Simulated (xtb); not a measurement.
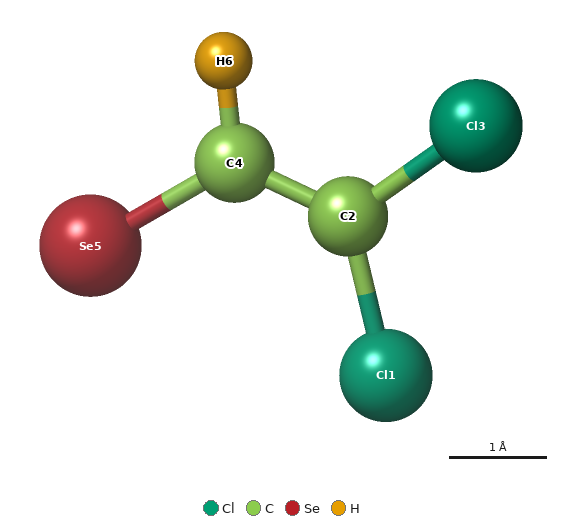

Fig. 1: The input geometry (ball-and-stick view, seen at a tilt; atoms are numbered from 1 in the order of the input). Bond lengths as drawn: C–C 1.33 Å, C–Cl 1.72 to 1.74 Å, C–H 1.08 Å and C–Se 1.85 Å.

Run report: C$_{2}$HCl$_{2}$Se (charge −1), energy and gradient calculation

C$_{2}$HCl$_{2}$Se, charge −1, computed with GFN0-xTB (xtb 6.7.1).

The geometry comes from this level: GFN2-xTB.

Input (struc.tmol):
```
$coord
     -2.207011140950     -3.232565508785     -0.483335250896  cl
      0.103027868315     -1.109401515984      0.349599333056  c
      2.524296157275     -2.449973228794      2.141853384173  cl
      0.139405096214      1.325567287380     -0.259308218821  c
     -2.277479028138      3.009048702764     -2.138773130590  se
      1.717761047285      2.457324263418      0.389963883078  h
$end
```

File detailed.inp:
```
$chrg -1
$spin 0
$end
```

Machine: 1 thread of Intel Xeon @ 2.90GHz (Ice Lake), 360 GiB of memory available, shared host.

Launched with:
```bash
xtb struc.tmol --input detailed.inp --grad --gfn 0 --json > out.txt
```

Log:
```
* xtb version 6.7.1
   ID    Z sym.   atoms
    1   17 cl     1, 3
    2    6 c      2, 4
    3   34 se     5
    4    1 h      6

           -------------------------------------------------
          |                Calculation Setup                |
           -------------------------------------------------

          program call               : xtb struc.tmol --input detailed.inp --grad --gfn 0 --json
          coordinate file            : struc.tmol
          omp threads                :                     1

           -------------------------------------------------
          |                 G F N 0 - x T B                 |
           -------------------------------------------------

      * Hamiltonian:
        H0-scaling (s, p, d)           2.000000    2.486800    2.270000
        zeta-weighting                 1.000000
      * Dispersion:
        s8                             2.850000
        a1                             0.800000
        a2                             4.600000
        s9                             0.000000
      * Repulsion:
        kExp                           1.500000
        rExp                           1.000000
      * Coulomb:
        alpha                          0.000000
        third order                    atomic
        anisotropic                    false
      * Polar bond correction:
        rad-shift                      0.053700
        strength                      -0.012900
        en-exp                         3.484700
        en-scale                       0.509700

          ...................................................
          :                      SETUP                      :
          :.................................................:
          :  # basis functions                  40          :
          :  # atomic orbitals                  37          :
          :  # shells                           15          :
          :  # electrons                        30          :
          :  electronic temp.          300.0000000     K    :
          :  accuracy                    1.0000000          :
          :  -> integral cutoff          0.2500000E+02      :
          :  -> integral neglect         0.1000000E-07      :
          ...................................................
  Checking positiv definite overlap ...  done.

         #    Occupation            Energy/Eh            Energy/eV
      -------------------------------------------------------------
         1        2.0000           -0.9718085             -26.4443
       ...           ...                  ...                  ...
         9        2.0000           -0.4704291             -12.8010
        10        2.0000           -0.4449234             -12.1070
        11        2.0000           -0.4438530             -12.0779
        12        2.0000           -0.4346500             -11.8274
        13        2.0000           -0.4334382             -11.7945
        14        2.0000           -0.3970898             -10.8054
        15        2.0000           -0.3802265             -10.3465 (HOMO)
        16                         -0.2526258              -6.8743 (LUMO)
        17                         -0.2328589              -6.3364
        18                         -0.2129252              -5.7940
        19                         -0.1751222              -4.7653
        20                         -0.1023859              -2.7861
       ...                                ...                  ...
        37                          0.5647846              15.3686
      -------------------------------------------------------------
                  HL-Gap            0.1276007 Eh            3.4722 eV
             Fermi-level            0.0000000 Eh            0.0000 eV

 EHT (total)                   0 d,  0 h,  0 min,  0.002 sec
 EHT setup                      ...        0 min,  0.000 sec (  2.704%)
 Coordination number            ...        0 min,  0.000 sec (  1.157%)
 EEQ model density              ...        0 min,  0.000 sec (  1.009%)
 D4 Dispersion                  ...        0 min,  0.000 sec (  3.597%)
 Integral evaluation            ...        0 min,  0.001 sec ( 29.295%)
 Cholesky factorization         ...        0 min,  0.000 sec (  1.656%)
 Zeroth order Hamiltonian       ...        0 min,  0.000 sec ( 13.054%)
 Gradient calculation           ...        0 min,  0.001 sec ( 43.721%)

         :::::::::::::::::::::::::::::::::::::::::::::::::::::
         ::                     SUMMARY                     ::
         :::::::::::::::::::::::::::::::::::::::::::::::::::::
         :: total energy             -18.019564326490 Eh    ::
         :: gradient norm              0.051381462523 Eh/a0 ::
         :: HOMO-LUMO gap              3.472191514195 eV    ::
         ::.................................................::
         :: H0 energy                -16.902205793595 Eh    ::
         :: repulsion energy           0.092002898730 Eh    ::
         :: electrostat energy        -1.206963388529 Eh    ::
         :: -> Gsolv                   0.000000000000 Eh    ::
         ::    -> Gsasa                0.000000000000 Eh    ::
         ::    -> Gshift               0.000000000000 Eh    ::
         :: dispersion energy         -0.002398043096 Eh    ::
         :: short-range corr.          0.000000000000 Eh    ::
         :: add. restraining           0.000000000000 Eh    ::
         :: total charge              -1.000000000000 e     ::
         :::::::::::::::::::::::::::::::::::::::::::::::::::::

           -------------------------------------------------
          |                Property Printout                |
           -------------------------------------------------

    * Orbital Energies and Occupations

         #    Occupation            Energy/Eh            Energy/eV
      -------------------------------------------------------------
         1        2.0000           -0.9718085             -26.4443
       ...           ...                  ...                  ...
         3        2.0000           -0.7614390             -20.7198
         4        2.0000           -0.6236350             -16.9700
         5        2.0000           -0.5768677             -15.6974
         6        2.0000           -0.5346834             -14.5495
         7        2.0000           -0.5113948             -13.9158
         8        2.0000           -0.4958670             -13.4932
         9        2.0000           -0.4704291             -12.8010
        10        2.0000           -0.4449234             -12.1070
        11        2.0000           -0.4438530             -12.0779
        12        2.0000           -0.4346500             -11.8274
        13        2.0000           -0.4334382             -11.7945
        14        2.0000           -0.3970898             -10.8054
        15        2.0000           -0.3802265             -10.3465 (HOMO)
        16                         -0.2526258              -6.8743 (LUMO)
        17                         -0.2328589              -6.3364
        18                         -0.2129252              -5.7940
        19                         -0.1751222              -4.7653
        20                         -0.1023859              -2.7861
        21                         -0.0669238              -1.8211
        22                         -0.0633482              -1.7238
        23                         -0.0616297              -1.6770
        24                         -0.0612337              -1.6663
        25                         -0.0584147              -1.5895
        26                         -0.0583785              -1.5886
       ...                                ...                  ...
        37                          0.5647846              15.3686
      -------------------------------------------------------------
                  HL-Gap            0.1276007 Eh            3.4722 eV
             Fermi-level            0.0000000 Eh            0.0000 eV

     #   Z          covCN         q      C6AA      α(0)
     1  17 cl       1.082    -0.293   106.468    15.773
     2   6 c        2.815     0.093    27.358     8.542
     3  17 cl       1.085    -0.339   107.983    15.885
     4   6 c        2.958    -0.017    29.958     8.949
     5  34 se       1.037    -0.482   241.488    27.246
     6   1 h        0.925     0.038     2.476     2.460

 Mol. C6AA /au·bohr⁶  :       2347.652696
 Mol. C8AA /au·bohr⁸  :     107148.696243
 Mol. α(0) /au        :         78.856845

Wiberg/Mayer (AO) data.
largest (>0.10) Wiberg bond orders for each atom

 ---------------------------------------------------------------------------
     #   Z sym  total        # sym  WBO       # sym  WBO       # sym  WBO
 ---------------------------------------------------------------------------
     1  17 cl   1.216 --     2 c    1.018
     2   6 c    3.856 --     4 c    1.732     1 cl   1.018     3 cl   0.985
                             5 se   0.121
     3  17 cl   1.183 --     2 c    0.985
     4   6 c    3.949 --     2 c    1.732     5 se   1.099     6 h    0.950
     5  34 se   1.318 --     4 c    1.099     2 c    0.121
     6   1 h    0.988 --     4 c    0.950
 ---------------------------------------------------------------------------

Topologies differ in total number of bonds
Writing topology from bond orders to xtbtopo.mol

 dipole moment from electron density (au)
     X       Y       Z
   2.4157  -2.9461   2.2053  total (Debye):   11.189

           -------------------------------------------------
          | TOTAL ENERGY              -18.019564326490 Eh   |
          | GRADIENT NORM               0.051381462523 Eh/α |
          | HOMO-LUMO GAP               3.472191514195 eV   |
           -------------------------------------------------

------------------------------------------------------------------------
------------------------------------------------------------------------
 total:
 *  cpu-time:     0 d,  0 h,  0 min,  0.012 sec
 * ratio c/w:     1.000 speedup
 SCF:
 *  cpu-time:     0 d,  0 h,  0 min,  0.002 sec
 * ratio c/w:     1.000 speedup
```

Standard error:
```
normal termination of xtb
```

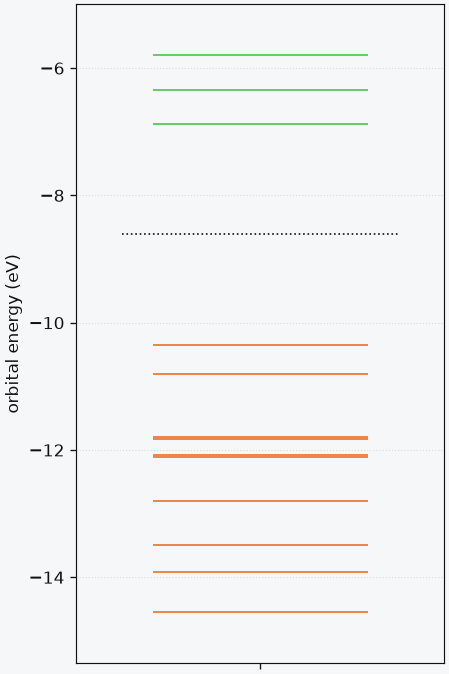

Fig. 2: Orbital energies near the frontier; the dotted line parts filled from empty levels, and levels within 0.02 eV of each other stand side by side. Highest filled −10.35 eV, lowest empty −6.87 eV, 3.48 eV apart.

Results in brief:

| quantity | value |
| --- | --- |
| outcome | converged |
| electrons treated | 30 |
| total energy | −18.019564 hartree |
| dispersion energy | −0.002398 hartree |
| basis functions | 40 |
| largest force | 2.073 eV/Å |
| HOMO | −10.35 eV |
| LUMO | −6.87 eV |
| peak memory | 0.07 GiB |
